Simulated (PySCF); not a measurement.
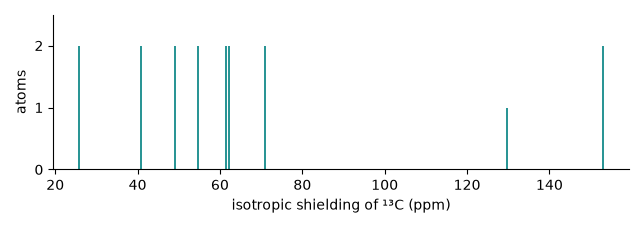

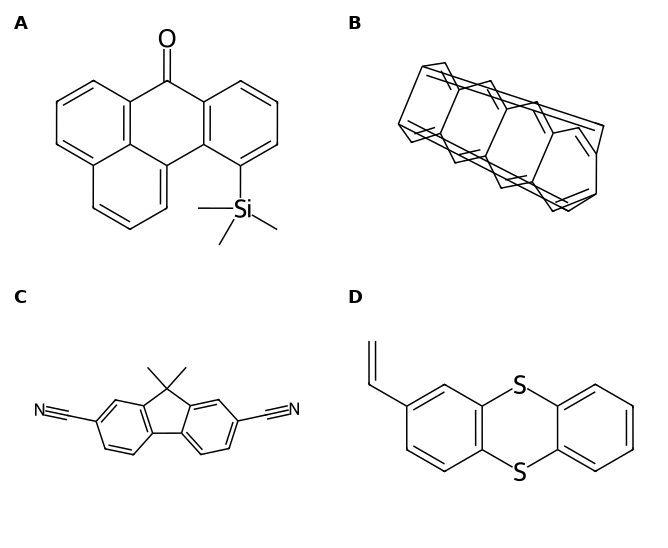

The sticks are computed shieldings of one of the molecules, for one fixed geometry (GFN2-xTB) with near-equal lines merged to their mean. Low shielding means a high chemical shift. Method: GIAO B97-D/pcSseg-1 NMR shielding, non-relativistic, gas phase (PySCF 2.14.0).

### Which molecule gives this pattern?

C, `CC1(C)c2cc(C#N)ccc2-c2ccc(C#N)cc21`. Its 17 C atoms give lines at 25.9 (2 atoms), 40.9 (2 atoms), 49.1 (2 atoms), 54.6 (2 atoms), 61.4 (2 atoms), 62.1 (2 atoms), 70.9 (2 atoms), 129.8, 152.9 (2 atoms) ppm.

The geometry is semi-empirical. Around Si such bond lengths and angles can be off by a tenth of an ångström or more and by several degrees, and values that hang on the shape move with them.

Run times: 4 timed runs behind this (B97-D/pcSseg-1 NMR shielding; inputs of 26 to 40 atoms) needed 44 s to 1.7 min of wall time each, on one thread of Arm Neoverse N1. The hosts were shared, so the times are rough.
